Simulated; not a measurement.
# Al2Si: a trial structure relaxed, part 2 of 2

Aim: relax a trial structure of Al2Si and see where it ends.

DFT PBE, scalar-relativistic, plane waves, PAW. Earlier steps stand in the parts before.

## (4) Full relaxation

The end of the coarse run is made exact in the group found at a tolerance of 0.06 Å and reduced to its primitive cell.

input.yaml

```yaml
crystal:
  lattice:
    - [2.7765826905, 0.0, 0.0]
    - [0.0, 2.7765826905, 0.0]
    - [0.0, 0.0, 13.0450171682]
  atoms:
    - { symbol: Al, position: [0.0, 0.5, 0.1733020048] }
    - { symbol: Al, position: [0.0, 0.5, 0.6733020048] }
    - { symbol: Al, position: [0.5, 0.0, 0.3266979952] }
    - { symbol: Al, position: [0.5, 0.0, 0.8266979952] }
    - { symbol: Si, position: [0.0, 0.0, 0.0] }
    - { symbol: Si, position: [0.5, 0.5, 0.5] }
basis:
  ecutwfc: 420
kpoints:
  mp_grid: { grid: [14, 14, 4] }
hamiltonian:
  xc: pbe
scf:
  occupations: { method: gaussian, width: 0.1 }
output:
  forces: true
  stress: true
  eigenvalues: true
relax:
  adjacent_minimum: "off"
  f_tol: 0.01
  max_steps: 80
  cell: { stress_tol: 0.05 }
```

The run is started by

```
dft run input.yaml --threads 1 --pin off --max-ram 2560MiB --backend cpu --events-out ev --progress --plain --runs-dir out
```

What it wrote, cut to the lines that bear on the results:

```text
Warning: RAYON_NUM_THREADS=1 ignored (pool sized by the plan → 1); use --threads N
[...]
Pseudopotentials: kind: paw
Pseudopotential: Al, paw, valence charge 3, recommended cutoff 420 eV (normal), Al.paw
Pseudopotential: Si, paw, valence charge 4, recommended cutoff 420 eV (normal), Si.paw
Functional definition: PBE
[...]
Crystal: 6 atoms, lattice volume = 100.569 Å³
Basis set: ecut = 420 eV, 1983 PW (Γ), exchange–correlation on 40×40×180 points (8 copies of the dense FFT grid, shifted against one another)
Bands: 16, of which v1, the nominal top of the filled ones, is band 10 counted from 1 (9 counted from 0)
Symmetry: 16 space group operations
Space group: P42/nmc (ITA 137), of the structure as read, at distance tolerance 4.7e-5 Å
k-points: 108 of 784
[...]
SCF iter   1: F=—  HF=-3420.540400 eV  |F-HF|=—  |Δ(HF+E_count)|=         —  Δρ=2.21e-3  dr2=3.26e-2  ethr=1.77e-3  ⟨swp⟩=6.6  Hψ=26414  notcnv=0  defer=117
[...]
--- Band table (eV; the first three rows and the last of 108) ---
[... band rows left out ...]
[...]
--- Relaxed structure (3 steps of the walk, 3 accepted, 1 SCFs on fresh bases) ---
  F+E_penalty+E_count = -3420.54654783 eV   max|allowed force component| = 6.456e-3 eV/Å   (the final SCF, on the basis selected at the relaxed cell)
  cell:  # Å, volume = 100.9728 Å³
    - [2.787624007724168, 1.1499063474296915e-34, 0.0]
    - [1.1499063474296915e-34, 2.787624007724168, 0.0]
    - [0.0, 0.0, 12.993800818437316]
  atoms:
    - { symbol: Al, position: [-1.9418117004830324e-35, 0.49999999999999994, 0.17163019455830927] }
    - { symbol: Al, position: [2.826916568610182e-35, 0.49999999999999994, 0.6716301945583091] }
    - { symbol: Al, position: [0.49999999999999994, -9.3026327976629e-36, 0.32836980544169053] }
    - { symbol: Al, position: [0.49999999999999994, -1.716019642287329e-36, 0.8283698054416905] }
    - { symbol: Si, position: [-4.244890694079187e-36, 1.8063364655656125e-37, 4.7097004408151513e-20] }
    - { symbol: Si, position: [0.49999999999999994, 0.49999999999999994, 0.4999999999999999] }
```

Wall time 54 s (1 thread of Arm Neoverse V1, shared host); peak memory 0.5 GiB.

The steps of the relaxation:

```csv
step,E - E(step 1) (eV/cell),largest force component (eV/Å),pressure (GPa),volume (Å³)
1,0.0000,0.2025,0.30,100.57
2,-0.0096,0.0139,-0.17,101.17
3,-0.0105,0.0065,0.03,100.97
4,-0.0106,0.0065,0.03,100.97
```

Step 1 is the start. Step 4 repeats the geometry before it on a plane-wave basis chosen anew for that cell, so its energy need not be comparable with the rows above.

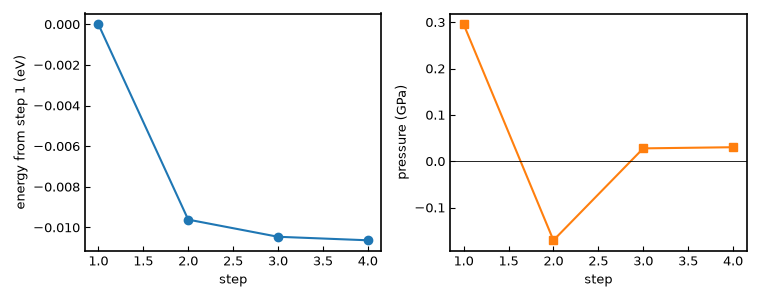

Energy and pressure along the relaxation.

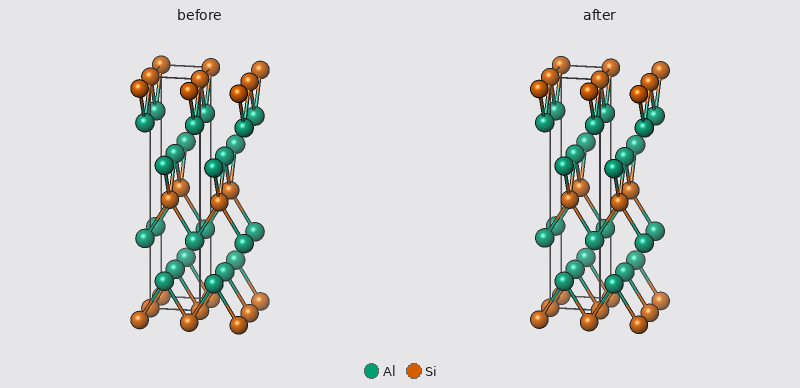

The structure before (left) and after (right) the relaxation, drawn at the same scale. The change is too small to see at this scale.

|  | before | after | change |
| --- | --- | --- | --- |
| a (Å) | 2.777 | 2.788 | +0.4 % |
| b (Å) | 2.777 | 2.788 | +0.4 % |
| c (Å) | 13.045 | 12.994 | -0.4 % |
| volume (Å³/atom) | 16.76 | 16.83 | +0.4 % |
| shortest distance (Å) | 2.653 | 2.630 | -0.9 % |
| space group (0.01 Å) | P4_2/nmc | P4_2/nmc | same |

The run keeps the 16 symmetry operations of the start, so it could not have lowered the symmetry.

## (5) A further run, with the input changed

input.yaml

```yaml
crystal:
  lattice:
    - [2.7876240077, 0.0, 0.0]
    - [0.0, 2.7876240077, 0.0]
    - [0.0, 0.0, 12.9938008184]
  atoms:
    - { symbol: Al, position: [0.0, 0.5, 0.1716301946] }
    - { symbol: Al, position: [0.0, 0.5, 0.6716301946] }
    - { symbol: Al, position: [0.5, 0.0, 0.3283698054] }
    - { symbol: Al, position: [0.5, 0.0, 0.8283698054] }
    - { symbol: Si, position: [0.0, 0.0, 0.0] }
    - { symbol: Si, position: [0.5, 0.5, 0.5] }
basis:
  ecutwfc: 420
kpoints:
  mp_grid: { grid: [14, 14, 4] }
hamiltonian:
  xc: pbe
scf:
  occupations: { method: gaussian, width: 0.1 }
  max_iter: 50
output:
  forces: true
  eigenvalues: true
  stress: true
accuracy: [1, 2]
```

The run is started by

```
dft run input.yaml --threads 1 --pin off --max-ram 2560MiB --backend cpu --events-out ev --progress --plain --runs-dir out
```

What it wrote:

```text
Error: YAML parse error: error: line 26 column 11: expected string scalar
  --> <input>:26:11
   |
24 |   eigenvalues: true
25 |   stress: true
26 | accuracy: [1, 2]
   |           ^ expected string scalar
```

Run time: 0.02 s. Hardware: 1 thread of Arm Neoverse V1, shared host; peak memory 0.022 GiB.

## (6) What went wrong

Nothing was computed: the input was turned down at the start. It says: «line 26 column 11: expected string scalar»

In the input, accuracy is [1, 2]. A value is not one that its key takes.

Remedy: delete accuracy (the default then holds).

## (7) What came out

The summary covers parts 1 to 2. Changes of volume or cell count from the first structure of part 1.

```
                              quantity                                                                       value
symmetry at the end (tolerance 0.05 Å)                                              space group P4_2/nmc (No. 137)
                     conventional cell  a = 2.788 Å, b = 2.788 Å, c = 12.994 Å, α = 90.00°, β = 90.00°, γ = 90.00°
                                volume                                                               16.83 Å³/atom
              energy over the elements                                                               +0.18 eV/atom
                       gap on the mesh                                                                none (metal)
```

**Reading.** The space group P4_2/nmc (No. 137) is kept, and the volume per atom grows by 7.4 % from the first guess. The formation energy is positive, so the separate elements lie lower. No finished test with a distortion of lower symmetry is shown, so the end may be a saddle point.
